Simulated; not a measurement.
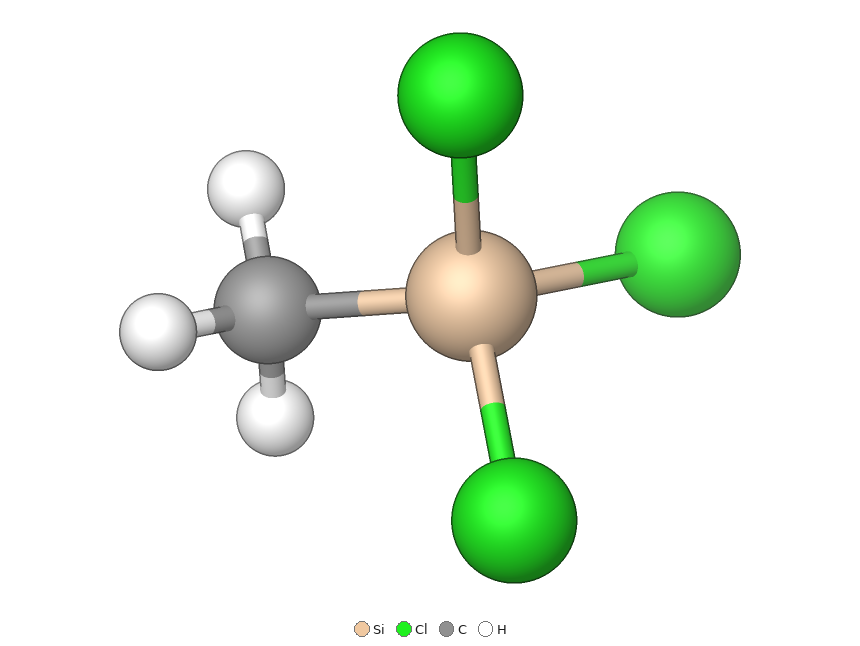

The computed structure is the end point of a PBE0-D4/def2-TZVP optimisation. Method: RKS PBE0-D4/def2-TZVP.

Computed properties:

The species is CH3Cl3Si.
- dipole moment: 1.96 D
- harmonic zero-point energy: 111.7 kJ/mol
- dispersion correction: −23.7 kJ/mol

The PBE0-D4/def2-TZVP vibrational analysis behind this (8 atoms in its input) took 3.3 min of wall time on 8 threads of Intel Xeon at 2.5 GHz. The host was shared, so the time is rough. The program was a development build.
